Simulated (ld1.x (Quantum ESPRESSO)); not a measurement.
# Zinc: generating and testing an ultrasoft potential

Task: generate the file, and judge it by its errors in other configurations, its logarithmic derivatives, its ghosts and its cutoff.

The numbers are computed with ld1.x (Quantum ESPRESSO) 7.5 (PBE, scalar-relativistic, spin-unpolarised reference atom).

**1. The atom and the settings**

The settings as typed:

```
element                 : zinc (Zn, Z = 30)
type                    : ultrasoft
frozen core             : [Ne]
valence charge          : 20
reference configuration : 3s2 3p6 3d10 4s2 4p0
partial waves           : 3s (bound): rcut 1.05, rcutus 1.35 bohr; 4s (bound): rcut 1.05, rcutus 1.35 bohr; 3p (bound): rcut 1.05, rcutus 1.35 bohr; 4p (bound, empty): rcut 1.05, rcutus 1.35 bohr; 3d (bound): rcut 0.95, rcutus 1.15 bohr; 3d channel at 4.35 Ry: rcut 0.95, rcutus 1.15 bohr
local potential         : all-electron potential smoothed inside 0.90 bohr (lloc = -1)
core correction         : Bessel-smoothed model core inside 0.60 bohr
augmentation charge     : PSQ, inside the norm-conserving radii
```

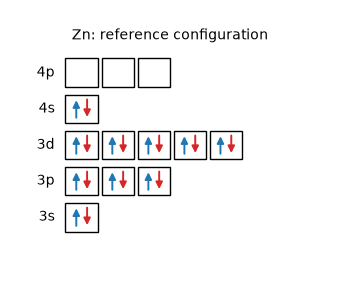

The outer shells as boxes. The arrows follow Hund's rule for the drawing; the calculation itself is spin-unpolarised.

The nodes and maxima of the atom's own shells, from an earlier all-electron run, set the scale for the radii.

All-electron outer shells of the reference configuration (PBE, scalar-relativistic, ld1.x):

| shell | level (eV) | outermost node (bohr) | outermost maximum (bohr) |
| --- | --- | --- | --- |
| 2s | -1158.33 | 0.07 | 0.19 |
| 2p | -1004.03 | – | 0.15 |
| 3s | -129.23 | 0.28 | 0.59 |
| 3p | -83.40 | 0.25 | 0.59 |
| 3d | -10.14 | – | 0.57 |
| 4s | -5.98 | 0.85 | 2.09 |
| 4p | -1.12 | 0.92 | 3.08 |

**2. Generation**

The input, Zn.in:

```
 &input
   title='Zn', zed=30., rel=1, dft='PBE', iswitch=3,
   config='[Ar] 3d10 4s2 4p0',
   nld=3, rlderiv=1.50, eminld=-11.0, emaxld=5.0, deld=0.04
 /
 &inputp
   pseudotype=3, tm=.true., lloc=-1, rcloc=0.90,
   nlcc=.true., new_core_ps=.true., rcore=0.60,
   which_augfun='PSQ', rmatch_augfun_nc=.true.,
   file_pseudopw='Zn.UPF', file_wfcaegen='ae.wfc', file_wfcncgen='nc.wfc', file_beta='beta', file_chi='chi', file_wfcusgen='us.wfc'
 /
6
3S  1  0   2.00   0.00  1.05  1.35  0.0
4S  2  0   2.00   0.00  1.05  1.35  0.0
3P  2  1   6.00   0.00  1.05  1.35  0.0
4P  3  1   0.00   0.00  1.05  1.35  0.0
3D  3  2  10.00   0.00  0.95  1.15  0.0
3D  3  2   0.00   4.35  0.95  1.15  0.0
 &test
   configts(1)='3s2 3p6 3d10 4s2 4p0'
 /
```

The run is started by

```sh
ld1.x < Zn.in > Zn.out
```

Output in Zn.out (without the banner and most projector matrices):

```text
     Program LD1 v.7.5
     --------------------------- All-electron run ----------------------------

     Zn
     scalar relativistic calculation

     atomic number is 30.00
     dft =PBE   lsd =0 sic =0 latt =0  beta=0.20 tr2=1.0E-14
     Exchange-correlation= PBE
                           (   1   4   3   4   0   0   0)
     mesh =1201 r(mesh) =  99.36527 a.u. xmin = -7.00 dx = 0.01250
     1 Ry =  13.60569312 eV, c = 137.03599908

     n l     nl                  e(Ry)          e(Ha)          e(eV)
     1 0     1S 1( 2.00)      -700.1289      -350.0645     -9525.7391
     2 0     2S 1( 2.00)       -85.1358       -42.5679     -1158.3320
     2 1     2P 1( 6.00)       -73.7947       -36.8974     -1004.0284
     3 0     3S 1( 2.00)        -9.4984        -4.7492      -129.2320
     3 1     3P 1( 6.00)        -6.1299        -3.0650       -83.4022
     3 2     3D 1(10.00)        -0.7453        -0.3726       -10.1401
     4 0     4S 1( 2.00)        -0.4394        -0.2197        -5.9784
     4 1     4P 1( 0.00)        -0.0820        -0.0410        -1.1157

     final scf error:  2.0E-15 reached in  27 iterations

     Etot =   -3592.040867 Ry,   -1796.020433 Ha,  -48872.205716 eV

     Ekin =    3649.231452 Ry,    1824.615726 Ha,   49650.323265 eV
     Encl =   -8655.752198 Ry,   -4327.876099 Ha, -117767.508157 eV
     Eh   =    1557.506062 Ry,     778.753031 Ha,   21190.949512 eV
     Exc  =    -143.026182 Ry,     -71.513091 Ha,   -1945.970336 eV

     normalization and overlap integrals

     s(1S/1S) =  1.000000  <r> =   0.0503  <r2> =    0.0034  r(max) =   0.0329
     s(2S/2S) =  1.000000  <r> =   0.2262  <r2> =    0.0604  r(max) =   0.1894
     s(2P/2P) =  1.000000  <r> =   0.1983  <r2> =    0.0482  r(max) =   0.1513
     s(3S/3S) =  1.000000  <r> =   0.6810  <r2> =    0.5360  r(max) =   0.5908
     s(3P/3P) =  1.000000  <r> =   0.7133  <r2> =    0.6015  r(max) =   0.5908
     s(3D/3D) =  1.000000  <r> =   0.9115  <r2> =    1.1324  r(max) =   0.5691
     s(4S/4S) =  1.000000  <r> =   2.6547  <r2> =    8.2934  r(max) =   2.0882
     s(4P/4P) =  1.000000  <r> =   4.3426  <r2> =   23.2889  r(max) =   3.0765

     ------------------------ End of All-electron run ------------------------

     --------------------- Generating US pseudopotential ---------------------

      Generating local potential from pseudized AE potential:
      Matching radius rcloc =   0.9000

      Local pseudo, rcloc= 0.904 Estimated cut-off energy=    30.52 Ry

      Computing core charge for nlcc:

       r > 0.61 : true rho core
      Core charge pseudized with two Bessel functions
      Integrated core pseudo-charge :   0.92
      Wfc-us  3S rcutus= 1.348  Estimated cut-off energy=    30.99 Ry
      Wfc-us  4S rcutus= 1.348  Estimated cut-off energy=    63.96 Ry
      Wfc-us  3P rcutus= 1.348  Estimated cut-off energy=    47.29 Ry
      Wfc-us  4P rcutus= 1.348  Estimated cut-off energy=    89.58 Ry
      Wfc-us  3D rcutus= 1.160  Estimated cut-off energy=    85.93 Ry
      Wfc-us  3D rcutus= 1.160  Estimated cut-off energy=   156.11 Ry

     Q pseudized with Bessel functions
     Expected ecutrho=     504.6996 due to l1=  2   l2=  2

     ------------------- End of pseudopotential generation -------------------

     [... the all-electron block is printed once more ...]


     Computing logarithmic derivative in   1.49941
     Computing logarithmic derivative in   1.49941
     Computing the partial wave expansion
     R is outside the sphere for l=    0 j= 0.00
     R is outside the sphere for l=    0 j= 0.00
     R is outside the sphere for l=    1 j= 0.00
     R is outside the sphere for l=    1 j= 0.00
     R is outside the sphere for l=    2 j= 0.00
     R is outside the sphere for l=    2 j= 0.00

     ---------------------- Testing the pseudopotential ----------------------

     Zn
     scalar relativistic calculation

     atomic number is 30.00   valence charge is 20.00
     dft =PBE   lsd =0 sic =0 latt =0  beta=0.20 tr2=1.0E-14
     mesh =1201 r(mesh) =  99.36527 xmin = -7.00 dx = 0.01250

     n l     nl             e AE (Ry)        e PS (Ry)    De AE-PS (Ry)
     1 0     3S   1( 2.00)       -9.49837       -9.49832       -0.00005
     2 1     3P   1( 6.00)       -6.12995       -6.12990       -0.00005
     3 2     3D   1(10.00)       -0.74529       -0.74525       -0.00003
     2 0     4S   1( 2.00)       -0.43941       -0.43940       -0.00001
     3 1     4P   1( 0.00)       -0.08200       -0.08200       -0.00001

     eps = 3.0E-15  iter =  6

     Etot =   -3592.040867 Ry,   -1796.020433 Ha,  -48872.205716 eV
     Etotps =  -459.402396 Ry,    -229.701198 Ha,   -6250.488020 eV

     Ekin =     109.038553 Ry,      54.519277 Ha,    1483.545093 eV
     Encl =   -1056.110524 Ry,    -528.055262 Ha,  -14369.115696 eV
     Ehrt =     405.036949 Ry,     202.518474 Ha,    5510.808429 eV
     Ecxc =     -45.626237 Ry,     -22.813118 Ha,    -620.776579 eV
     (Ecc =      -2.076747 Ry,      -1.038373 Ha,     -28.255578 eV)
     Epseu=     128.258863 Ry,      64.129432 Ha,    1745.050733 eV

     ---------------------- End of pseudopotential test ----------------------
```

Run time: 2 s. Hardware: 1 thread of Neoverse-V1, shared host. (Generation and the later configuration tests together.)

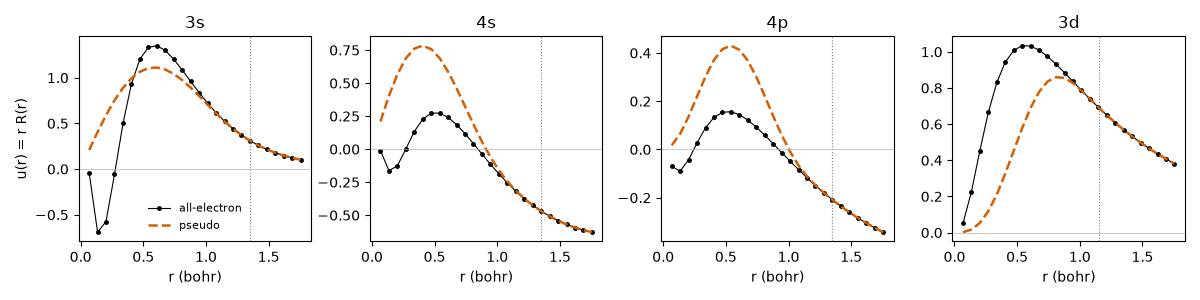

Bound waves of the atom and their pseudo partners (3s, 4s, 4p, 3d), with the matching radii dotted. The curves join 26 sampled radii, too few to resolve the innermost nodes.

**3. Testing the new file in other configurations**

The input, Zn.test.in:

```
 &input
   title='Zn', zed=30., rel=1, dft='PBE', iswitch=2,
   config='[Ar] 3d10 4s2 4p0'
 /
 &test
   file_pseudo='Zn.UPF', nconf=8,
   configts(1)='3s2 3p6 3d10 4s2 4p0',
   configts(2)='3s2 3p6 3d10 4s1 4p0',
   configts(3)='3s2 3p6 3d10 4s0 4p0',
   configts(4)='3s2 3p6 3d9 4s0 4p0',
   configts(5)='3s2 3p6 3d10 4s1 4p1',
   configts(6)='3s2 3p6 3d8 4s0 4p0',
   configts(7)='3s1 3p6 3d10 4s2 4p0',
   configts(8)='3s2 3p5 3d10 4s2 4p0'
 /
```

The run is started by

```sh
ld1.x < Zn.test.in > Zn.test.out
```

Zn.test.out, the pseudopotential blocks, each with the warnings that came before it:

```text
     ---------------------- Testing the pseudopotential ----------------------

     Zn
     scalar relativistic calculation

     atomic number is 30.00   valence charge is 20.00
     dft =PBE   lsd =0 sic =0 latt =0  beta=0.20 tr2=1.0E-14
     mesh =1201 r(mesh) =  99.36527 xmin = -7.00 dx = 0.01250

     n l     nl             e AE (Ry)        e PS (Ry)    De AE-PS (Ry)
     1 0     3S   1( 2.00)       -9.49837       -9.49832       -0.00005
     2 1     3P   1( 6.00)       -6.12995       -6.12990       -0.00005
     3 2     3D   1(10.00)       -0.74529       -0.74525       -0.00003
     2 0     4S   1( 2.00)       -0.43941       -0.43940       -0.00001
     3 1     4P   1( 0.00)       -0.08200       -0.08200       -0.00001

     eps = 3.0E-15  iter =  6

     Etot =   -3592.040867 Ry,   -1796.020433 Ha,  -48872.205716 eV
     Etotps =  -459.402396 Ry,    -229.701198 Ha,   -6250.488020 eV

     Ekin =     109.038553 Ry,      54.519277 Ha,    1483.545093 eV
     Encl =   -1056.110524 Ry,    -528.055262 Ha,  -14369.115696 eV
     Ehrt =     405.036949 Ry,     202.518474 Ha,    5510.808429 eV
     Ecxc =     -45.626237 Ry,     -22.813118 Ha,    -620.776579 eV
     (Ecc =      -2.076747 Ry,      -1.038373 Ha,     -28.255578 eV)
     Epseu=     128.258863 Ry,      64.129432 Ha,    1745.050733 eV

     ---------------------- End of pseudopotential test ----------------------

     ---------------------- Testing the pseudopotential ----------------------

     Zn
     scalar relativistic calculation

     atomic number is 30.00   valence charge is 20.00
     dft =PBE   lsd =0 sic =0 latt =0  beta=0.20 tr2=1.0E-14
     mesh =1201 r(mesh) =  99.36527 xmin = -7.00 dx = 0.01250

     n l     nl             e AE (Ry)        e PS (Ry)    De AE-PS (Ry)
     1 0     3S   1( 2.00)      -10.20896      -10.20713       -0.00182
     2 1     3P   1( 6.00)       -6.84159       -6.83996       -0.00163
     3 2     3D   1(10.00)       -1.45234       -1.45172       -0.00062
     2 0     4S   1( 1.00)       -1.02881       -1.02889        0.00008
     3 1     4P   1( 0.00)       -0.57164       -0.57219        0.00055

     eps = 7.9E-15  iter = 10

     Etot =   -3591.314101 Ry,   -1795.657050 Ha,  -48862.317563 eV
     Etotps =  -458.675524 Ry,    -229.337762 Ha,   -6240.598417 eV
     dEtot_ae =       0.726766 Ry
     dEtot_ps =       0.726872 Ry,   Delta E=      -0.000107 Ry

     Ekin =     106.599773 Ry,      53.299886 Ha,    1450.363796 eV
     Encl =   -1042.133674 Ry,    -521.066837 Ha,  -14178.950962 eV
     Ehrt =     391.292709 Ry,     195.646354 Ha,    5323.808515 eV
     Ecxc =     -45.225246 Ry,     -22.612623 Ha,    -615.320813 eV
     (Ecc =      -2.076747 Ry,      -1.038373 Ha,     -28.255578 eV)
     Epseu=     130.790915 Ry,      65.395457 Ha,    1779.501047 eV

     ---------------------- End of pseudopotential test ----------------------

     ---------------------- Testing the pseudopotential ----------------------

     Zn
     scalar relativistic calculation

     atomic number is 30.00   valence charge is 20.00
     dft =PBE   lsd =0 sic =0 latt =0  beta=0.20 tr2=1.0E-14
     mesh =1201 r(mesh) =  99.36527 xmin = -7.00 dx = 0.01250

     n l     nl             e AE (Ry)        e PS (Ry)    De AE-PS (Ry)
     1 0     3S   1( 2.00)      -11.03312      -11.02900       -0.00411
     2 1     3P   1( 6.00)       -7.66650       -7.66277       -0.00372
     3 2     3D   1(10.00)       -2.26787       -2.26652       -0.00135
     2 0     4S   1( 0.00)       -1.69262       -1.69279        0.00017
     3 1     4P   1( 0.00)       -1.15083       -1.15373        0.00290

     eps = 7.5E-16  iter = 11

     Etot =   -3589.958585 Ry,   -1794.979293 Ha,  -48843.874834 eV
     Etotps =  -457.319749 Ry,    -228.659875 Ha,   -6222.152165 eV
     dEtot_ae =       2.082281 Ry
     dEtot_ps =       2.082647 Ry,   Delta E=      -0.000365 Ry

     Ekin =     102.305473 Ry,      51.152736 Ha,    1391.936865 eV
     Encl =   -1025.947848 Ry,    -512.973924 Ha,  -13958.731574 eV
     Ehrt =     376.114344 Ry,     188.057172 Ha,    5117.296350 eV
     Ecxc =     -44.801032 Ry,     -22.400516 Ha,    -609.549095 eV
     (Ecc =      -2.076747 Ry,      -1.038373 Ha,     -28.255578 eV)
     Epseu=     135.009314 Ry,      67.504657 Ha,    1836.895288 eV

     ---------------------- End of pseudopotential test ----------------------

     ---------------------- Testing the pseudopotential ----------------------

     Zn
     scalar relativistic calculation

     atomic number is 30.00   valence charge is 20.00
     dft =PBE   lsd =0 sic =0 latt =0  beta=0.20 tr2=1.0E-14
     mesh =1201 r(mesh) =  99.36527 xmin = -7.00 dx = 0.01250

     n l     nl             e AE (Ry)        e PS (Ry)    De AE-PS (Ry)
     1 0     3S   1( 2.00)      -12.57409      -12.58772        0.01364  !
     2 1     3P   1( 6.00)       -9.19206       -9.20386        0.01180  !
     3 2     3D   1( 9.00)       -3.72772       -3.73687        0.00916  !
     2 0     4S   1( 0.00)       -2.61361       -2.61369        0.00008
     3 1     4P   1( 0.00)       -1.95828       -1.98020        0.02192  !

     eps = 9.8E-15  iter = 17

     Etot =   -3586.979404 Ry,   -1793.489702 Ha,  -48803.341013 eV
     Etotps =  -454.337652 Ry,    -227.168826 Ha,   -6181.578670 eV
     dEtot_ae =       5.061462 Ry
     dEtot_ps =       5.064744 Ry,   Delta E=      -0.003281 Ry

     Ekin =     101.499295 Ry,      50.749647 Ha,    1380.968254 eV
     Encl =    -993.350824 Ry,    -496.675412 Ha,  -13515.226480 eV
     Ehrt =     349.345426 Ry,     174.672713 Ha,    4753.086661 eV
     Ecxc =     -43.359322 Ry,     -21.679661 Ha,    -589.933624 eV
     (Ecc =      -2.076747 Ry,      -1.038373 Ha,     -28.255578 eV)
     Epseu=     131.527773 Ry,      65.763887 Ha,    1789.526519 eV

     ---------------------- End of pseudopotential test ----------------------

     ---------------------- Testing the pseudopotential ----------------------

     Zn
     scalar relativistic calculation

     atomic number is 30.00   valence charge is 20.00
     dft =PBE   lsd =0 sic =0 latt =0  beta=0.20 tr2=1.0E-14
     mesh =1201 r(mesh) =  99.36527 xmin = -7.00 dx = 0.01250

     n l     nl             e AE (Ry)        e PS (Ry)    De AE-PS (Ry)
     1 0     3S   1( 2.00)       -9.66343       -9.66289       -0.00054
     2 1     3P   1( 6.00)       -6.29548       -6.29453       -0.00095
     3 2     3D   1(10.00)       -0.90727       -0.90692       -0.00035
     2 0     4S   1( 1.00)       -0.54398       -0.54422        0.00024
     3 1     4P   1( 1.00)       -0.15440       -0.15407       -0.00033

     eps = 3.6E-15  iter = 11

     Etot =   -3591.667036 Ry,   -1795.833518 Ha,  -48867.119490 eV
     Etotps =  -459.028295 Ry,    -229.514148 Ha,   -6245.398118 eV
     dEtot_ae =       0.373831 Ry
     dEtot_ps =       0.374101 Ry,   Delta E=      -0.000270 Ry

     Ekin =     108.517755 Ry,      54.258877 Ha,    1476.459272 eV
     Encl =   -1052.801005 Ry,    -526.400502 Ha,  -14324.087393 eV
     Ehrt =     401.873022 Ry,     200.936511 Ha,    5467.761014 eV
     Ecxc =     -45.502535 Ry,     -22.751268 Ha,    -619.093533 eV
     (Ecc =      -2.076747 Ry,      -1.038373 Ha,     -28.255578 eV)
     Epseu=     128.884468 Ry,      64.442234 Ha,    1753.562522 eV

     ---------------------- End of pseudopotential test ----------------------

     BEWARE! Errors in PS-KS equations
     Warning: n=1, l=0 expected 0 nodes, found 1
     Warning: n=2, l=0 expected 1 nodes, found 4
     Warning: n=2, l=1 expected 0 nodes, found 1
     ---------------------- Testing the pseudopotential ----------------------

     Zn
     scalar relativistic calculation

     atomic number is 30.00   valence charge is 20.00
     dft =PBE   lsd =0 sic =0 latt =0  beta=0.20 tr2=1.0E-14
     mesh =1201 r(mesh) =  99.36527 xmin = -7.00 dx = 0.01250

     n l     nl             e AE (Ry)        e PS (Ry)    De AE-PS (Ry)
     1 0     3S   1( 2.00)      -14.31628      -18.45147        4.13519  !
     2 1     3P   1( 6.00)      -10.91508       -7.81674       -3.09834  !
     3 2     3D   1( 8.00)       -5.39104       -6.57770        1.18666  !
     2 0     4S   1( 0.00)       -3.64200       -3.64200        0.00000
     3 1     4P   1( 0.00)       -2.88474       -2.88474        0.00000

     eps = 1.7E-17  iter = 20

     Etot =   -3582.436132 Ry,   -1791.218066 Ha,  -48741.526649 eV
     Etotps =  -138.501725 Ry,     -69.250863 Ha,   -1884.411973 eV
     dEtot_ae =       9.604734 Ry
     dEtot_ps =     320.900671 Ry,   Delta E=    -311.295936 Ry

     Ekin =    -136.424979 Ry,     -68.212489 Ha,   -1856.156395 eV
     Encl =       0.000000 Ry,       0.000000 Ha,       0.000000 eV
     Ehrt =       0.000000 Ry,       0.000000 Ha,       0.000000 eV
     Ecxc =      -2.076747 Ry,      -1.038373 Ha,     -28.255578 eV
     (Ecc =      -2.076747 Ry,      -1.038373 Ha,     -28.255578 eV)

     ---------------------- End of pseudopotential test ----------------------
```

3 tests gave no usable energy difference (3s2 3p6 3d8 4s0 4p0; 3s1 3p6 3d10 4s2 4p0; 3s2 3p5 3d10 4s2 4p0); the test run stopped with "negative rho".

Energies count from the reference configuration 3s2 3p6 3d10 4s2 4p0; the error is all-electron less pseudo.

| valence configuration | charge | ΔE all-electron (eV) | error AE − PS (meV) |
| --- | --- | --- | --- |
| 3s2 3p6 3d10 4s1 4p0 | +1 | 9.888 | -1.5 |
| 3s2 3p6 3d10 4s0 4p0 | +2 | 28.331 | -5.0 |
| 3s2 3p6 3d9 4s0 4p0 | +3 | 68.865 | -45 |
| 3s2 3p6 3d10 4s1 4p1 | 0 | 5.086 | -3.7 |

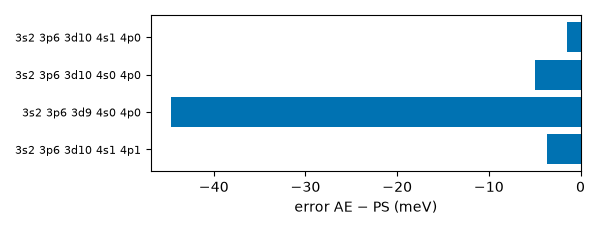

Error of the potential in each test configuration.

**4. Does it scatter like the atom?**

Taken from the files of the generation run. The phase is arctan(r·u′/u) with u = r·R, unwrapped, with energies in Ry. A pole is an energy at which the radial function vanishes at the test radius. The pseudo phase is shifted by a multiple of π to meet the all-electron one at the reference energy. Levels narrower than the energy grid can be missing from the poles. Left out: s, p, where the overlap operator is not positive , so their phases aren't trusted. The last column is the largest difference on the grid between −1 and +1 Ry.

| channel | radius (bohr) | reference (Ry) | poles AE | poles PS | window around the reference with phases within 0.05 rad (Ry) | largest difference near zero (rad) |
| --- | --- | --- | --- | --- | --- | --- |
| d | 1.50 | -0.75 | 0.09 | 0.09 | the whole range | 0.000 |

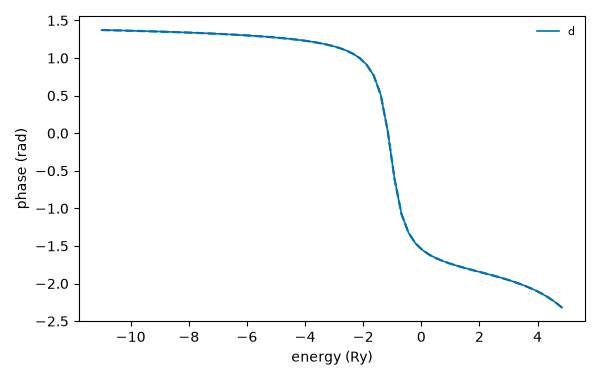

Phases by channel: all-electron solid, pseudo dashed.

**5. Plane-wave convergence, by spherical Bessel functions**

A separate test, outside the generator: the pseudo-atom's Hamiltonian at the reference potential is diagonalised in spherical Bessel functions j_l(qr) that vanish at 20 bohr, with q² up to the cutoff.

No cutoffs are read. The overlap operator is not positive in s, p (lowest eigenvalue -2.994), so the test is not defined there. The ghost test is not conclusive.

**6. Summary of results**

```
                                                quantity                                                value
                                                 cutoffs                                       not determined
                                            bound ghosts                                       not determined
                            largest test error (AE − PS)  -45 meV, for 3s2 3p6 3d9 4s0 4p0 (3 tests unsolved)
largest phase difference near zero energy, channels read                                            0.000 rad
         lowest eigenvalue of the overlap (Bessel basis)                                           -2.994 (p)
               density cutoff estimated by the generator                                               505 Ry
```

The overlap operator is not positive definite in s, p, so a plane-wave run would break down once the basis is large enough. By total energies transferability is fair where solved: the largest error is 45 meV on 68.9 eV, for 3s2 3p6 3d9 4s0 4p0. That test lies far up in energy; among those under 40 eV, nearer to bonding, the largest error is 5.0 meV. The test run broke off, so later configurations gave nothing; the verdict rests on few tests. No cutoffs are read. Ghosts could not be judged. Near zero energy the phases of the channels with partial waves that could be evaluated agree within 0.001 rad. These are tests on the free atom; a crystal test is still owed.
